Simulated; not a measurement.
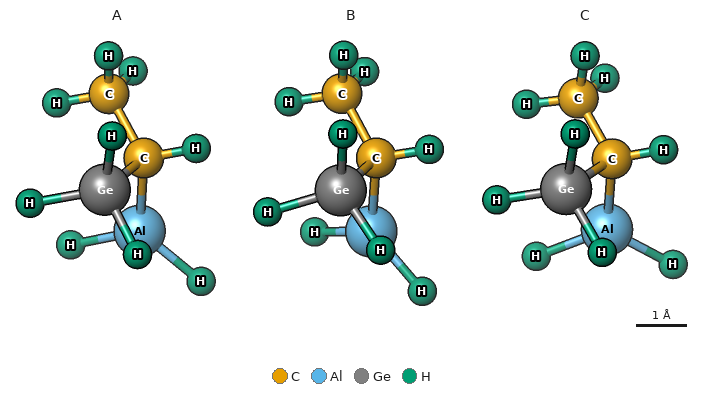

3 geometries from one relaxation of C₂H₉AlGe (coarse preliminary run), in shuffled order. The picture is a ball-and-stick view, seen from a free direction.

The start comes from a force field.

These are results of RKS PBE-D4/def2-SVP, not measurements. Set-up: force threshold 0.03 eV/Å; at most 200 steps.

Question: Put them in the order of the run, from the start to the converged end.

Answer: C, A, B. They are steps 0, 6, 16, at +36.0 kJ/mol, +1.87 kJ/mol relative to the last. The atom that moves furthest after the best rigid fit is an H atom (0.95 Å). By element the largest moves are H 0.95 Å, Ge 0.18 Å, C 0.12 Å, Al 0.07 Å. Near-neighbour distances that change, for instance: Ge–H 1.443 → 1.558 Å, C–Ge 1.938 → 1.988 Å, C–C 1.500 → 1.541 Å, Ge–H 1.597 → 1.556 Å. Bond angles that change, for instance: Ge–C–H 112.7° → 103.0°, C–C–Al 110.0° → 116.3°, H–C–H 101.7° → 106.7°. Among other motions, groups turn about Al–C by about 40°. The energy falls by 36.0 kJ/mol in 15 accepted moves (16 points after the start). Largest force component: 3 eV/Å at the start, 0.016 eV/Å at the end. The line search rejected the trial step at point 9 of the run, counted from 0. The run took 25 s on 4 threads of Arm Neoverse V2, on a shared host.
